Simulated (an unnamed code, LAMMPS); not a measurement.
# Liquid Al at 1300 K (112 atoms): cheaper and dearer calculations compared, part 2 of 3

Aim: see how far forces, energy and pressure of liquid Al at 1300 K (112 atoms) move when the settings change, and what each change costs. A setting counts as converged where the r.m.s. difference of forces stays under 1 % of the r.m.s. force.

unnamed code; Kohn-Sham DFT, PBE, PAW (set soft_2), plane waves.

The cell: 112 Al. The starting topology of bonds comes from the classical model.

So far. Step 4 (Cutoff 500 eV): Forces differ from the reference by 0.15 meV/Å r.m.s., 0.015 % of their size, well within a tolerance of 1 %; the energy by -0.41 meV/atom.

**5. Support functions high**

With localised support functions most steps grow linearly with size, though the diagonalisation grows faster unless the density matrix is cut; this run measures error and cost at this size. The level high gives here a grid of 60×60×60 points and a radius of 4.82 Å.

This step: Kohn-Sham DFT, PBE, PAW (set soft_2), localised support functions (high) (unnamed code).

Contents of input.yaml:

```yaml
crystal:
  lattice:
    - [12.94784, 0.0, 0.0]
    - [0.0, 12.94784, 0.0]
    - [0.0, 0.0, 12.94784]
  atoms:
    [... the 112 atom lines of step 3 ...]
kpoints:
  mp_grid: { grid: [2, 2, 2] }
hamiltonian:
  xc: pbe
scf:
  occupations: { method: fermi_dirac, width: 0.1 }
  eigensolver: { kind: { support_functions: { accuracy: high } } }
  max_iter: 150
output:
  forces: true
  stress: true
```

Started as:

```console
$ dft run input.yaml --threads 4 --pin off --max-ram 8192MiB --backend cpu --events-out ev --progress --plain --runs-dir out
```

Numbers of over 12 decimals in the logs are rounded to 6 here.

What it wrote:

```text
Warning: scf.eigensolver.kind.support_functions: disabling space-group detection — the functions' gradient is summed over unrotated k-points, so no spatial operation reduces the k-mesh or symmetrises the density; time reversal is kept, so that k and −k are solved as one point where they differ and the mesh holds both, and exact exchange and, on two spinor components, a DFT+U term hold to it where the run has them: [...]
settings of this run that can trade accuracy for cost: scf.eigensolver.kind.support_functions [...]
[...]
Crystal: 112 atoms, lattice volume = 2170.661 Å³
Basis set: ecut = 420 eV, 42499 PW (Γ), exchange–correlation on 180×180×180 points (8 copies of the dense FFT grid, shifted against one another)
Bands: 202, of which v1, the nominal top of the filled ones, is band 168 counted from 1 (167 counted from 0)
Symmetry: 1 space group operations
k-points: 8
[...]
Eigensolver: Support functions (high, 60×60×60 points, laid for a spacing of at most 0.228497 Å, radius 4.817626 Å, 1 species' potentials softened for the grid, 1 wholly corrected for its errors in the mean over positions, 1 with the egg-box correction, energy correction by stochastic trace)
[...]
SCF iter   1: F=—  HF=-60128.279977 eV  |F-HF|=—  |Δ(HF+E_count)|=         —  Δρ=2.02e-2  dr2=2.87e1  ethr=1.00e-1
[...]
SCF iter   9: F=—  HF=-60161.729995 eV  |F-HF|=—  |Δ(HF+E_count)|=   1.70e-4  Δρ=1.74e-6  dr2=1.89e-7  ethr=7.64e-10  κ⁻¹=2.7e-8(r=6)
SCF iter  10: F=-60161.730405 eV  HF=-60161.730405 eV  |F-HF|=1.51e-9  |Δ(HF+E_count)|=   4.10e-4  Δρ=5.82e-7  dr2=9.48e-9  ethr=5.61e-11
SCF 1 converged in 10 iterations: F = -60161.734090 eV  dr2 = 9.48e-9
[...]
SCF converged after 10 iterations
Stability not checked: this state was not tested for a lower state beside it, because the mixer in use, unlike msr1, does not test its closes by its own steps (another_mixer; see scf.mixing.algorithm and scf.lower_state_search)
Free energy (F): -60161.734090 eV
[...]
Internal energy: -60160.223396 eV  (E = F + TS)
E sigma→0 (E₀):  -60160.978743 eV
Entropy (-TS):   -1.510694 eV (-13.488 meV/atom)
Fermi energy:    6.181086 eV
[...]
Σ components = -60161.734090   (vs F -60161.734090, Δ=0.00e0)
--- Forces (eV/Å), atoms counted from 1 ---
  atom   1  Al    -0.57882615    -1.53409184     0.45625664
  atom   2  Al     1.53278727     3.70920226     0.95634082
  atom   3  Al     0.72607452     0.10970141    -0.19457050
  atom   4  Al     1.42131886     0.06496403    -1.00924972
[...]
atom 112  Al    -0.12874386    -0.59863896    -0.22919663
  max |Σ_I F_I| component: 4.37e-4 eV/Å
--- Stress (GPa, compression-positive) ---
        1.496143       0.489213      -0.289845
        0.489213       0.983411      -0.343923
       -0.289844      -0.343924       2.240100
  P = ⅓ Tr σ = 1.5732 GPa (15.732 kbar)
--- Band table (eV; the first three rows and the last of 8) ---
[...]
guard bands above this table: 5 of the run's 202 bands (output.publish_guard_bands: true publishes all)
[...]
```

The job ended after 2.2 min (4 threads of Intel Xeon Platinum 8488C (Sapphire Rapids), shared host; peak memory 3.7 GiB; 7.8 min of CPU time).

The program notes that the band table was not solved further than the SCF left it and it switched symmetry off.

Keys that differ from the reference: support_functions.accuracy = "high" and scf.max_iter = 150.

Forces differ from the reference by 0.23 meV/Å r.m.s., 0.022 % of their size, well within a tolerance of 1 %; the energy by -0.59 meV/atom.

**6. Γ point alone**

Dropping to Γ tests how far the cell itself samples the zone.

This step: Kohn-Sham DFT, PBE, PAW (set soft_2), plane waves (unnamed code).

input.yaml, the sections that differ from step 5:

```yaml
kpoints:
  mp_grid: { grid: [1, 1, 1] }
scf:
  occupations: { method: fermi_dirac, width: 0.1 }
output:
  forces: true
  stress: true
  populations: true
  dos:
    method: { smearing: { sigma: 0.1 } }
    de: 0.1
    projected: { site_lists: { Al: [Al] } }
  eigenvalues: true
# crystal, hamiltonian: as in step 5
```

What it wrote:

```text
[...]
Crystal: 112 atoms, lattice volume = 2170.661 Å³
Basis set: ecut = 420 eV, 42499 PW (Γ), exchange–correlation on 180×180×180 points (8 copies of the dense FFT grid, shifted against one another)
Bands: 280, of which v1, the nominal top of the filled ones, is band 168 counted from 1 (167 counted from 0)
Symmetry: 1 space group operations
[...]
k-points: 1
[...]
SCF iter   1: F=—  HF=-60163.296303 eV  |F-HF|=—  |Δ(HF+E_count)|=         —  Δρ=2.79e-3  dr2=7.16e-1  ethr=1.77e-3  ⟨swp⟩=7.0  Hψ=1431  notcnv=0  defer=25
[...]
SCF iter   7: F=-60163.196074 eV  HF=-60163.196074 eV  |F-HF|=2.01e-8  |Δ(HF+E_count)|=   8.71e-8  Δρ=1.03e-6  dr2=6.38e-8  ethr=2.98e-11  ⟨swp⟩=15.0  Hψ=1485  notcnv=0
SCF 1 converged in 7 iterations: F = -60163.196074 eV  dr2 = 6.38e-8
[...]
SCF converged after 7 iterations
Free energy (F): -60163.196074 eV
[...]
Internal energy: -60161.839867 eV  (E = F + TS)
E sigma→0 (E₀):  -60162.517971 eV
Entropy (-TS):   -1.356207 eV (-12.109 meV/atom)
Fermi energy:    6.016915 eV
[...]
--- Forces (eV/Å), atoms counted from 1 ---
  atom   1  Al    -0.62604201    -1.61553226     0.43986743
  atom   2  Al     1.57757292     3.73654206     1.03988926
  atom   3  Al     0.74223378     0.09050291    -0.18786508
  atom   4  Al     1.37846352     0.04444128    -1.09738307
  atom   5  Al     0.09015965     0.11069955     0.75764268
  atom   6  Al     0.56709798    -1.90786925    -1.46838661
  atom   7  Al    -0.13440399     1.64988620     0.43014906
  atom   8  Al     1.64990468     2.06470629    -1.75573580
  atom   9  Al     0.50592553    -0.06439029     0.20580135
  atom  10  Al     0.46800234     0.52450453     0.06072487
  atom  11  Al    -0.22483745     1.19471258     0.31024117
  atom  12  Al    -0.42106021     1.07278980     0.31499987
  atom  13  Al     1.34794704    -0.11226199    -0.02615305
  atom  14  Al    -0.24504791    -0.35286404     0.01621434
[...]
atom 111  Al    -0.49490500     0.74691816    -2.63295233
  atom 112  Al     0.01071100    -0.60230978    -0.20414632
  max |Σ_I F_I| component: 3.59e-5 eV/Å
--- Stress (GPa, compression-positive) ---
        1.490333       0.457065      -0.248315
        0.457065       0.821143      -0.417005
       -0.248315      -0.417005       2.058074
  P = ⅓ Tr σ = 1.4565 GPa (14.565 kbar)
--- Band table (eV) ---
[...]
--- Löwdin populations: 112 sites ---
  site symbol       q [e]
     0     Al      3.0204
     1     Al      3.1530
     2     Al      2.9436
[...]
111     Al      2.9653
  spilling = 0.012274 (of n_electrons = 336.000000)
```

Run time: 13 s. Hardware: 4 threads; peak memory 2.1 GiB.

Forces differ from the reference by 89 meV/Å r.m.s., 8.7 % of their size, far over a tolerance of 1 %; the energy by -14 meV/atom and the pressure by -0.12 GPa. The setting is coarser than the default on purpose.

**7. Cutoff 250 eV**

A lower cutoff means fewer plane waves; the question is what that does to the forces. It goes from 420 to 250 eV.

input.yaml, as its differences from that of step 6:

```diff
@@ -8,3 +8,3 @@
 kpoints:
-  mp_grid: { grid: [1, 1, 1] }
+  mp_grid: { grid: [2, 2, 2] }
 hamiltonian:
@@ -22 +22,3 @@
   eigenvalues: true
+basis:
+  ecutwfc: "250 eV"
```

What it wrote:

```text
Warning: basis.ecutwfc = 250 eV is below the records' recommended 420 eV, and the density's cutoff is lower with it unless basis.ecutrho_ratio is high enough to keep the records' density cutoff: compare with a run at a higher cutoff
[...]
Crystal: 112 atoms, lattice volume = 2170.661 Å³
Basis set: ecut = 250 eV, 19549 PW (Γ), exchange–correlation on 144×144×144 points (8 copies of the dense FFT grid, shifted against one another)
Bands: 280, of which v1, the nominal top of the filled ones, is band 168 counted from 1 (167 counted from 0)
Symmetry: 1 space group operations
[...]
k-points: 8
[...]
SCF iter   1: F=—  HF=-60150.535271 eV  |F-HF|=—  |Δ(HF+E_count)|=         —  Δρ=2.47e-3  dr2=3.32e-1  ethr=1.77e-3  ⟨swp⟩=6.8  Hψ=11644  notcnv=0  defer=118
[...]
SCF iter   8: F=-60150.584019 eV  HF=-60150.584019 eV  |F-HF|=1.68e-8  |Δ(HF+E_count)|=   7.77e-8  Δρ=1.11e-6  dr2=3.95e-8  ethr=2.98e-11  ⟨swp⟩=13.1  Hψ=10558  notcnv=0
SCF 1 converged in 8 iterations: F = -60150.584019 eV  dr2 = 3.95e-8
[...]
SCF converged after 8 iterations
Free energy (F): -60150.584019 eV
[...]
Internal energy: -60149.081172 eV  (E = F + TS)
E sigma→0 (E₀):  -60149.832595 eV
Entropy (-TS):   -1.502847 eV (-13.418 meV/atom)
Fermi energy:    6.227258 eV
[...]
--- Forces (eV/Å), atoms counted from 1 ---
  atom   1  Al    -0.56059626    -1.55263574     0.44245771
  atom   2  Al     1.54162470     3.83095679     0.97753957
  atom   3  Al     0.70293945     0.12768864    -0.23124590
  atom   4  Al     1.47431324     0.04760571    -1.01859099
  atom   5  Al     0.05047687     0.20132130     0.68404980
  atom   6  Al     0.53738486    -1.88852294    -1.53681653
  atom   7  Al    -0.14979261     1.56298990     0.44582179
  atom   8  Al     1.68397335     2.12939985    -1.74050517
  atom   9  Al     0.42461294    -0.10869364     0.25962334
  atom  10  Al     0.16833929     0.48815952     0.17169780
  atom  11  Al    -0.23150700     1.23182166     0.33905635
  atom  12  Al    -0.49908903     1.08711445     0.27675492
  atom  13  Al     1.24562193    -0.10492037     0.01208781
  atom  14  Al    -0.17692040    -0.47940178    -0.00330690
[...]
atom 111  Al    -0.64531944     0.71418952    -2.60482088
  atom 112  Al    -0.19360387    -0.54598280    -0.23830364
  max |Σ_I F_I| component: 1.96e-4 eV/Å
--- Stress (GPa, compression-positive) ---
        2.307409       0.497508      -0.290762
        0.497508       1.789296      -0.381243
       -0.290762      -0.381243       3.002204
  P = ⅓ Tr σ = 2.3663 GPa (23.663 kbar)
--- Band table (eV; the first three rows and the last of 8) ---
[...]
--- Löwdin populations: 112 sites ---
  site symbol       q [e]
     0     Al      2.9882
     1     Al      3.1482
     2     Al      2.9477
[...]
111     Al      2.9815
  spilling = 0.012593 (of n_electrons = 336.000000)
```

It took 64 s on 4 threads; peak memory 6.6 GiB.

The program notes that the cutoff lies under the one recommended for these potentials.

Forces differ from the reference by 34 meV/Å r.m.s., 3.3 % of their size, over a tolerance of 1 %; the energy by +99 meV/atom and the pressure by +0.79 GPa. The setting is coarser than the default on purpose.

**8. Support functions low**

With localised support functions most steps grow linearly with size, though the diagonalisation grows faster unless the density matrix is cut; this run measures error and cost at this size. The level low gives here a grid of 54×54×54 points and a radius of 4.03 Å.

This step: Kohn-Sham DFT, PBE, PAW (set soft_2), localised support functions (low) (unnamed code).

input.yaml, the sections that differ from step 7:

```yaml
scf:
  occupations: { method: fermi_dirac, width: 0.1 }
  eigensolver: { kind: { support_functions: { accuracy: low } } }
  max_iter: 150
output:
  forces: true
  stress: true
# crystal, kpoints, hamiltonian: as in step 7
# basis: removed
```

What it wrote:

```text
[...]
Crystal: 112 atoms, lattice volume = 2170.661 Å³
Basis set: ecut = 420 eV, 42499 PW (Γ), exchange–correlation on 180×180×180 points (8 copies of the dense FFT grid, shifted against one another)
Bands: 202, of which v1, the nominal top of the filled ones, is band 168 counted from 1 (167 counted from 0)
Symmetry: 1 space group operations
k-points: 8
[...]
Eigensolver: Support functions (low, 54×54×54 points, laid for a spacing of at most 0.257060 Å, radius 4.025366 Å, 1 species' potentials softened for the grid, 1 wholly corrected for its errors in the mean over positions, 1 with the egg-box correction, energy correction by stochastic trace)
[...]
SCF iter   1: F=—  HF=-60121.987419 eV  |F-HF|=—  |Δ(HF+E_count)|=         —  Δρ=1.94e-2  dr2=2.71e1  ethr=1.00e-1
[...]
SCF iter   8: F=—  HF=-60161.697318 eV  |F-HF|=—  |Δ(HF+E_count)|=   3.67e-3  Δρ=4.04e-6  dr2=6.99e-7  ethr=2.60e-9  κ⁻¹=2.8e-8(r=6)
SCF iter   9: F=-60161.699985 eV  HF=-60161.699985 eV  |F-HF|=8.89e-8  |Δ(HF+E_count)|=   2.67e-3  Δρ=2.65e-6  dr2=3.46e-7  ethr=2.08e-10
SCF 1 converged in 9 iterations: F = -60161.734888 eV  dr2 = 3.46e-7
[...]
SCF converged after 9 iterations
[...]
Free energy (F): -60161.734888 eV
[...]
Internal energy: -60160.225689 eV  (E = F + TS)
E sigma→0 (E₀):  -60160.980288 eV
Entropy (-TS):   -1.509199 eV (-13.475 meV/atom)
Fermi energy:    6.181651 eV
[...]
Σ components = -60161.734888   (vs F -60161.734888, Δ=0.00e0)
--- Forces (eV/Å), atoms counted from 1 ---
  atom   1  Al    -0.57867737    -1.53408936     0.45619138
  atom   2  Al     1.53287660     3.70896942     0.95632041
  atom   3  Al     0.72654624     0.10963703    -0.19426443
  atom   4  Al     1.42156900     0.06513785    -1.00898673
[...]
atom 112  Al    -0.12820779    -0.59847186    -0.22931060
  max |Σ_I F_I| component: 3.88e-3 eV/Å
--- Stress (GPa, compression-positive) ---
        1.497716       0.489319      -0.289647
        0.489319       0.984799      -0.343807
       -0.289647      -0.343807       2.241824
  P = ⅓ Tr σ = 1.5748 GPa (15.748 kbar)
--- Band table (eV; the first three rows and the last of 8) ---
[...]
```

It took 61 s on 4 threads; peak memory 2.3 GiB; 3.4 min of CPU time.

Keys that differ from the reference: support_functions.accuracy = "low" and scf.max_iter = 150.

Forces differ from the reference by 0.32 meV/Å r.m.s., 0.031 % of their size, well within a tolerance of 1 %; the energy by -0.60 meV/atom.

**9. What each setting buys**

Differences are against the plane-wave reference (Kohn-Sham DFT, PBE, PAW (set soft_2), plane waves), whose r.m.s. force component is 1.02 eV/Å. Energies are set beside the reference only for runs with its functional, potentials and electron count. The program adds a Pulay correction for the finite basis to its stress, so pressure follows the cutoff otherwise than in a code without one. Times are for 4 threads of Intel Xeon Platinum 8488C (Sapphire Rapids), shared host. The reference's time includes the DOS, ELF and grids, which some other runs skip.

```csv
run,"Δ force, r.m.s. (meV/Å)",share of r.m.s. force (%),Δ energy (meV/atom),Δ pressure (GPa),cycles,time,host memory (GiB)
reference,-,-,-,-,7,2.3 min,5.6
cutoff 500 eV,0.151,0.0148,-0.409,-0.0011,7,3.1 min,6.9
support functions high,0.227,0.0222,-0.589,-0.0033,10,2.2 min,3.7
Γ point alone,88.6,8.69,-13.6,-0.12,7,13 s,2.1
cutoff 250 eV,34.1,3.34,99.0,0.790,8,64 s,6.6
support functions low,0.318,0.0312,-0.596,-0.0017,9,61 s,2.3
```

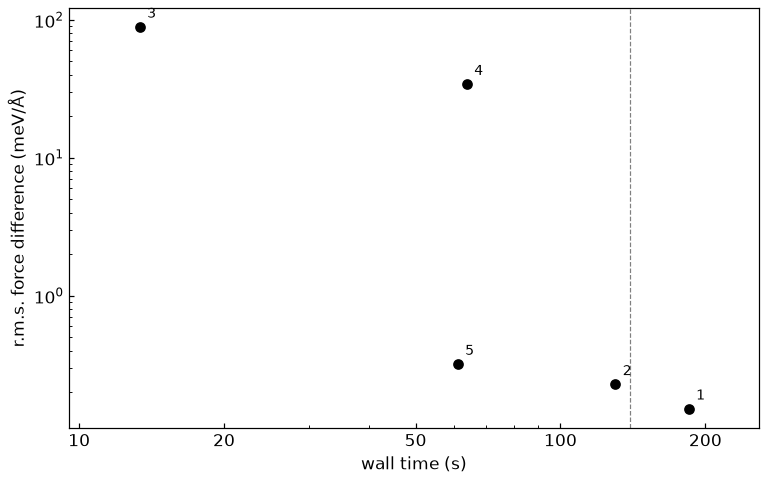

Force difference from the reference against wall time; the dashed line marks the reference's time. Points: 1 cutoff 500 eV; 2 support functions high; 3 Γ point alone; 4 cutoff 250 eV; 5 support functions low.

**10. What the reference run shows**

The comparisons rest on this run, so its electronic structure is set out here.

Neighbours are counted within 3.73 Å (Al-Al).

Length of the force by element and coordination:

```csv
element,coordination,atoms,mean length of the force (eV/Å),spread,least,most
Al,all,112,1.45,1.01,0.198,5.96
Al,9,7,1.88,1.80,0.506,5.96
Al,10,19,1.50,0.849,0.264,4.13
Al,11,34,1.26,0.709,0.198,3.39
Al,12,34,1.55,0.918,0.362,4.73
Al,13,13,1.47,1.45,0.207,5.81
Al,14,3,1.66,0.106,1.51,1.75
Al,15,2,0.714,0.190,0.524,0.904
```

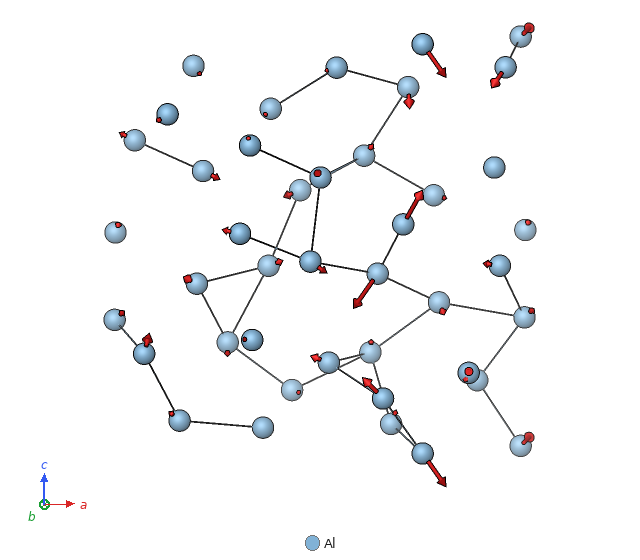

Forces as arrows; the longest in the cell is 5.96 eV/Å. Drawn is a slice 4 Å thick, seen along the normal of the ac plane. Bonds to atoms that aren't drawn are left out.

The mean of these charges, 0.037 e, is only the charge that the projection spills.

Löwdin charges by element and coordination (they lack the spilled electrons, 0.037 e an atom on average):

```csv
element,coordination,atoms,mean charge (e),spread,least,most
Al,all,112,0.037,0.0488,-0.152,0.150
Al,9,7,-0.0265,0.0464,-0.0783,0.043
Al,10,19,0.012,0.0546,-0.152,0.0831
Al,11,34,0.0346,0.0389,-0.05,0.102
Al,12,34,0.0445,0.0404,-0.0615,0.113
Al,13,13,0.0694,0.0211,0.031,0.120
Al,14,3,0.0817,0.026,0.0552,0.117
Al,15,2,0.132,0.0172,0.115,0.150
```

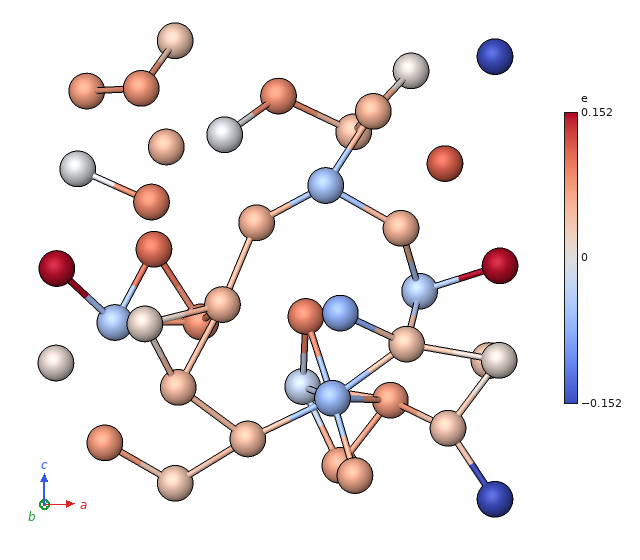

Atoms coloured by Löwdin charge. Drawn is a slice 4 Å thick, seen along the normal of the ac plane. Bonds to atoms that aren't drawn are left out.

Density of states as counts of states in windows of 1 eV (from the Fermi level), total and the larger projections:

```csv
from (eV),to (eV),total,Al p,Al s
-11,-10,2.4,0.7,1.7
-10,-9,13.2,5.9,7.3
-9,-8,20.4,11.4,8.9
-8,-7,24.1,14.4,9.6
-7,-6,29.8,18.3,11.3
-6,-5,29.5,18.7,10.7
-5,-4,39.4,26.0,13.1
-4,-3,38.1,27.1,10.6
-3,-2,45.1,33.4,11.2
-2,-1,48.9,35.5,12.4
-1,0,46.8,33.4,11.9
0,1,53.1,37.7,12.8
1,2,57.0,39.3,13.5
```

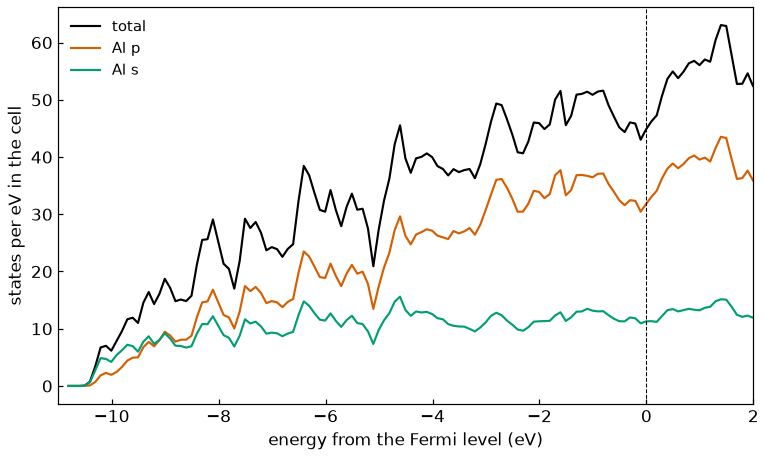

Total and projected density of states, with the broadening of the input.

The levels nearest the highest filled one (over half full), pooled over k-points and spins:

```csv
level less the highest filled one (eV),occupation
-0.0112,1.07
-0.0101,1.06
-0.0077,1.05
-0.003,1.03
-5.0e-4,1.01
0,1.01
0.0119,0.953
0.0146,0.94
0.0226,0.9
0.0258,0.884
0.0348,0.84
0.0372,0.829
```

(Part 2 of 3 ends here.)

[Logs are printed without paths, hosts, clocks, repeated set-up lines and the standing remarks that a program may print on its own settings, such as how far it seeks lower states.]

[Hosts, paths, dates, database ids (printed as entryN), source tags and the programs' standing remarks are cut or masked in the printed files.]
